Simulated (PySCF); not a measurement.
## Electronic structure of C₄H₉ClO₂Si₂ in real space

```yaml
atoms:
  - { symbol: C, position_ang: [-3.3345, 0.2485, -0.3495] }
  - { symbol: O, position_ang: [-2.1512, 0.3340, -1.1077] }
  - { symbol: C, position_ang: [-0.9607, 0.2975, -0.4399] }
  - { symbol: C, position_ang: [-0.8042, 0.2143, 0.8843] }
  - { symbol: O, position_ang: [0.4344, 0.1674, 1.4583] }
  - { symbol: Si, position_ang: [1.7862, 0.3570, 0.5326] }
  - { symbol: C, position_ang: [2.9348, -1.0948, 1.0045] }
  - { symbol: Cl, position_ang: [4.5222, -0.8162, 0.2507] }
  - { symbol: Si, position_ang: [0.6328, 0.3446, -1.4681] }
  - { symbol: H, position_ang: [-4.1522, 0.2921, -1.0667] }
  - { symbol: H, position_ang: [-3.4187, 1.0841, 0.3527] }
  - { symbol: H, position_ang: [-3.3825, -0.6941, 0.2058] }
  - { symbol: H, position_ang: [-1.5923, 0.1722, 1.6226] }
  - { symbol: H, position_ang: [2.4155, 1.5831, 1.0322] }
  - { symbol: H, position_ang: [2.5898, -2.0640, 0.6516] }
  - { symbol: H, position_ang: [3.1055, -1.1602, 2.0765] }
  - { symbol: H, position_ang: [0.6993, -0.8251, -2.3511] }
  - { symbol: H, position_ang: [0.6672, 1.5658, -2.2741] }
```

Geometry: GFN2-xTB.

Theory: PBE0/pcSseg-1, SCF density, gas phase, non-relativistic (PySCF 2.14.0).

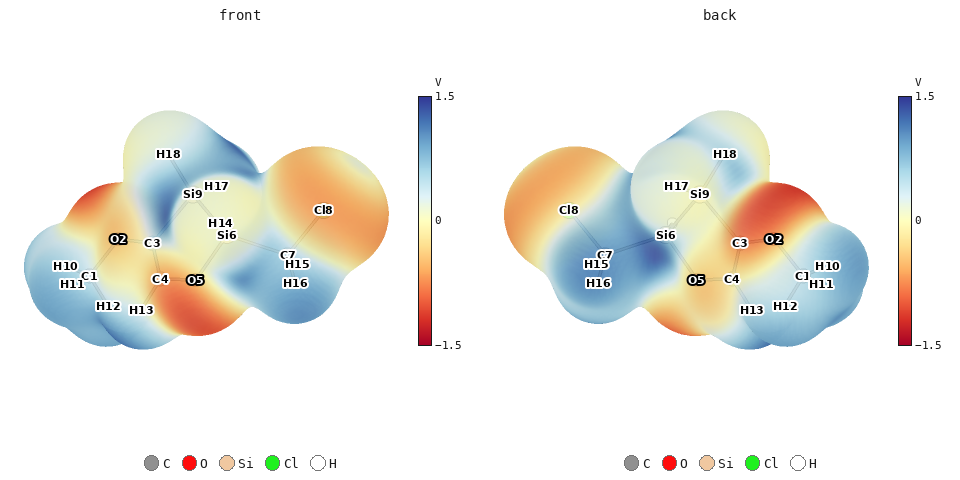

Figure 1. The molecular electrostatic potential painted on the density surface at 0.002 e/bohr³, seen from the front and from behind; the colour scale runs from red (negative) to blue (positive).

> Which sites attract a positive test charge, and which a negative one?

A positive charge is drawn to the negative regions and a negative charge to the positive ones. The most negative region (about −1.1 V) lies over O2, the most positive (about +1.3 V) over Si6 and Si9. Cl8 shows a σ-hole: about +0.2 V at the tip opposite its bond, against about −0.5 V on its flanks. O2 is a likely acceptor of a hydrogen bond.

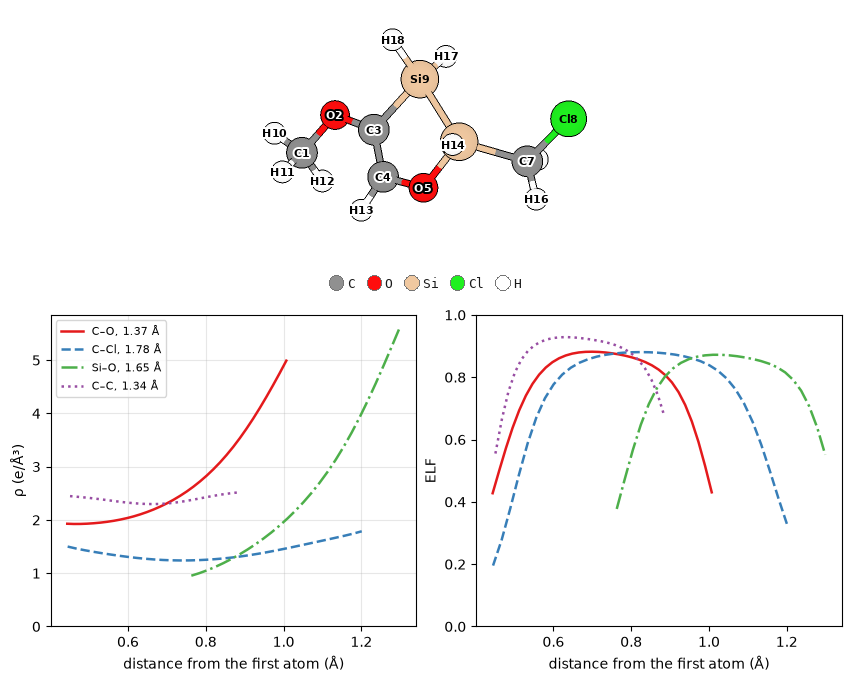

Figure 2. Total electron density and ELF along straight lines between neighbouring atoms. The curves leave out the atomic cores. The structure is drawn too.

> What can be read from the curves?

C–O (1.37 Å): ρ is about 2.3 e/Å³ halfway, with its minimum of 1.9 e/Å³ about 0.5 Å from C; the ELF peaks at about 0.90 between the atoms, as expected for a polar covalent bond.
C–Cl (1.78 Å): ρ at the midpoint is about 1.3 e/Å³; the ELF peaks at about 0.90 between the atoms, as expected for localised, covalent bonding.
Si–O (1.65 Å): ρ at the midpoint is about 1.1 e/Å³; the ELF peaks at about 0.85 between the atoms; a polar covalent bond.
C–C (1.34 Å): ρ at the midpoint is about 2.3 e/Å³; the ELF peaks at about 0.95 between the atoms; a short, multiple covalent bond.

The PBE0/pcSseg-1 NMR shielding run behind this (18 atoms in its input) took 81 s on one thread of Arm Neoverse V1, with a peak memory of 0.96 GiB. The host was shared with other jobs, which can slow a run.
